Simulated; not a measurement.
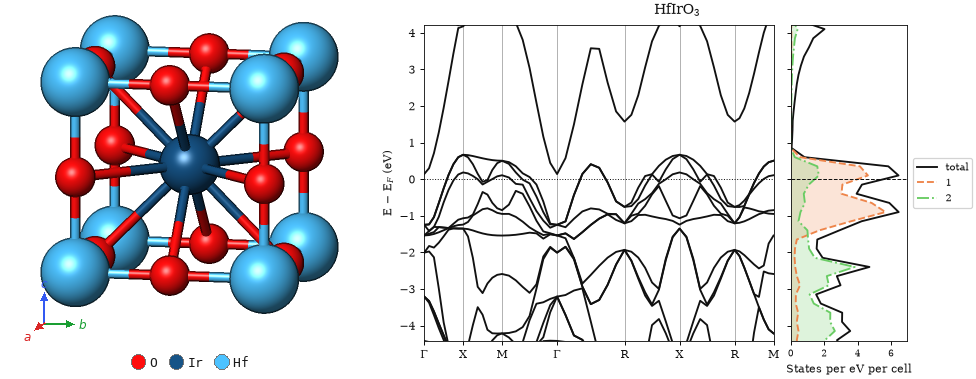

Band structure and density of states, beside the structure. Energies are counted from the Fermi level. The path runs straight from each named point to the next. The partial curves are projected on Löwdin-orthogonalised atomic shells.

System: HfIrO₃, space group Pm-3m, 5 atoms in the cell; a = 3.72 Å, b = 3.72 Å, c = 3.72 Å, α = 90.00°, β = 90.00°, γ = 90.00°.

Method: DFT with r2SCAN, PAW plane waves, no spin polarisation, 7×7×7 k mesh, 500 eV cutoff.

The numbered curves are projections. Which is which? The candidates: Ir 5d, O 2p.

1 is Ir 5d; 2 is O 2p.

Metal, semiconductor or insulator?

A metal: 3 bands cross the Fermi level along this path.

The structure was built from a prototype or by substitution, so it need not be a known phase. The electron count is odd and the run has no spin polarisation, so a magnetic state may lie lower. The cell is at 81 GPa in this functional. Spin-orbit coupling is left out, which matters for Ir and Hf.

Time and hardware: the run behind this (5 atoms in its input) took 44 s of wall time on one thread (processor not recorded). The program was a development build.
